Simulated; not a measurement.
## Electronic structure of BH₄N···H₄OSi in real space

```xyz
12

B     1.7495   -1.1005   -0.5911
N     1.7151    0.2798   -0.3153
H     2.3970   -1.8152    0.1309
H     1.1049   -1.5138   -1.5223
H     0.0543    0.1936    0.9049
O    -0.7760    0.4577    1.3653
Si   -2.1174    0.4437    0.3653
H     2.2897    0.7197    0.4052
H     1.2587    0.9583   -0.9272
H    -1.9115    1.2659   -0.8870
H    -2.5273   -0.9356   -0.0841
H    -3.2370    1.0463    1.1556
```

Theory: RKS PBE-D4/6-31G*.

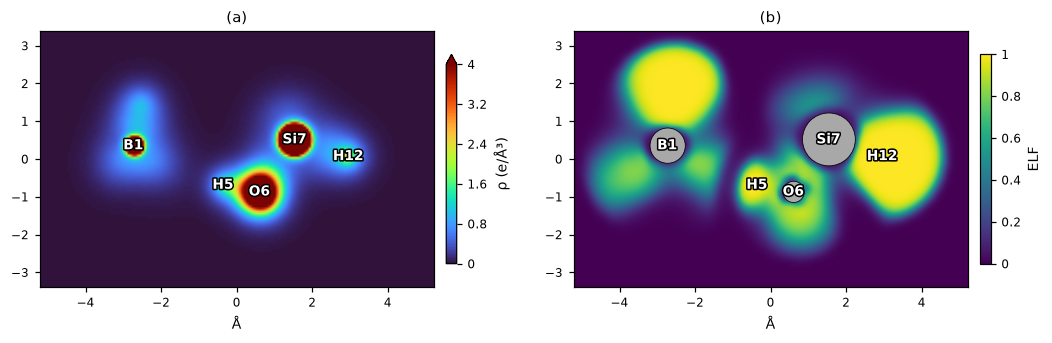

Figure 1. (a) total electron density; (b) ELF on the plane of atoms O6, Si7 and H12. Grey discs cover the atomic cores in the ELF map.

What does the map show?

Answer. Atoms in the plane: B, H, O and Si.
Si–O (1.67 Å): ρ is about 1.1 e/Å³ halfway; the ELF peaks at about 0.85 between the atoms: a polar covalent bond.
O–H (0.99 Å): ρ is about 3.5 e/Å³ halfway; the ELF climbs to about 1 towards the hydrogen, as it does in any bond to H; an ordinary covalent bond to hydrogen.
Si–H (1.50 Å): ρ at the midpoint is about 0.77 e/Å³; the ELF climbs to about 1 towards the hydrogen.
The ELF also peaks beside O6, away from the bonds: lone-pair regions.

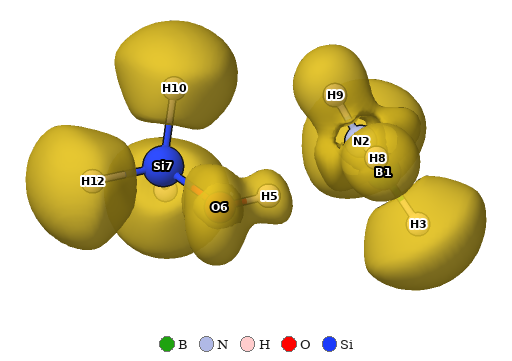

Figure 2. Isosurface of the ELF at 0.75 (yellow), seen from one side. Core shells and regions of very low density are left out.

Describe the localisation domains.

Answer. The surface consists of five regions around hydrogen nuclei, one joined region spread over several atoms (H, N), in which their bonds and any lone pairs are merged and one joined region spread over several atoms (H, O), in which their bonds and any lone pairs are merged. Profiles from the grid: N2···H5 (2.06 Å): the ELF dips to about 0.10 between them; by its geometry a hydrogen bond between the two molecules, with no shared pair. B–N (1.41 Å): the ELF peaks at about 0.95 between the atoms, as expected for a shared but strongly polarised pair.

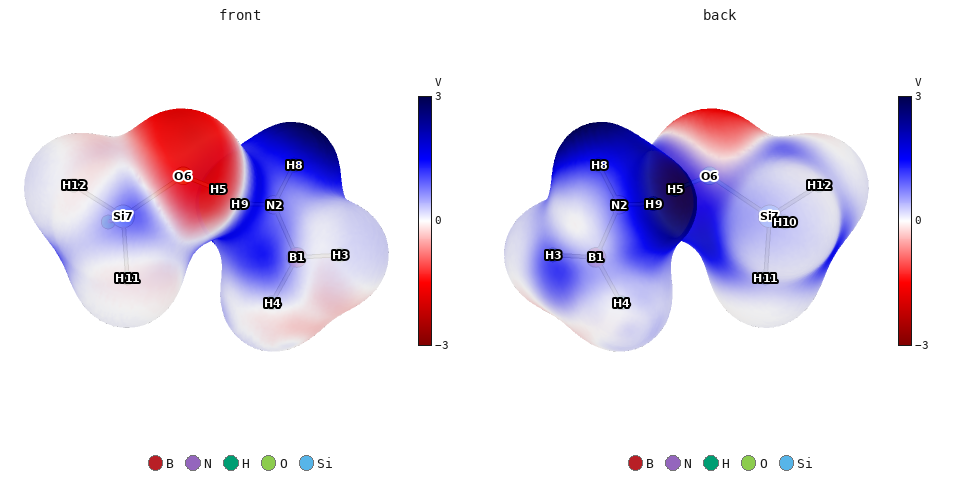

Figure 3. The electrostatic potential painted on the density surface at 0.004 e/bohr³, seen from the front and from behind; the colour scale runs from red (negative) to blue (positive).

Describe the electrostatic potential map.

Answer. The most negative region (about −1.8 V) lies over O6, the most positive (about +2.9 V) over H8 and H9. O6 is a likely acceptor of a hydrogen bond.

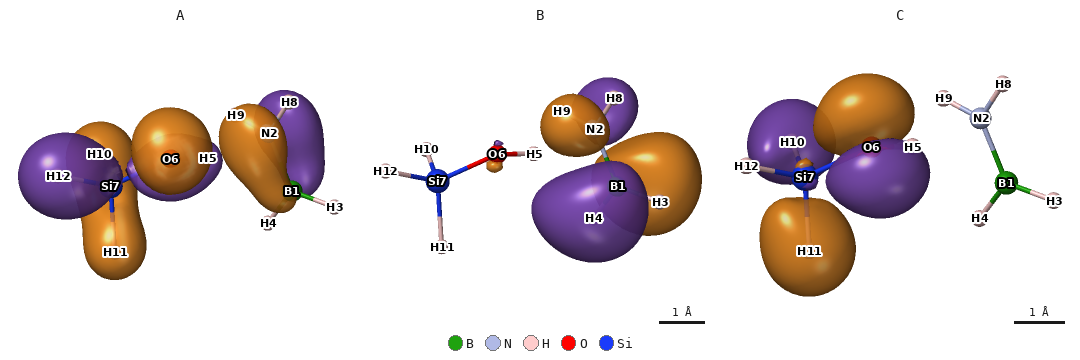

Figure 4. Three frontier orbitals at ±0.1 Å⁻³ᐟ² (orange and purple are the two phases), in no order.

Order the three orbitals by energy and name them.

Answer. A is the HOMO−1 (−7.34 eV). Its weight (Hirshfeld) is mainly on O6 (about 35 %), N2 (about 15 %), Si7 (about 15 %), H12 (about 10 %) and H10 (about 5 %). C is the HOMO (−6.58 eV). Its weight (Hirshfeld) is mainly on O6 (about 60 %), H11 (about 10 %) and H10 (about 10 %). B is the LUMO (−1.04 eV). It lies mainly on B1 (about 60 %), N2 (about 20 %), H4 (about 5 %) and H3 (about 5 %).

What is the HOMO–LUMO gap?

Answer. 5.54 eV between the orbital energies.

Timing: the PBE-D4/6-31G* relaxation behind this (12 atoms in its input) took 52 s of wall time on 2 threads of Arm Neoverse V2, with a peak memory of 0.15 GiB. Launch command: `dft run input.yaml --threads 2 --pin off --max-ram 3072MiB --backend cpu --events-out ev --progress --plain --runs-dir out`. The host was shared, and the program was a development build.
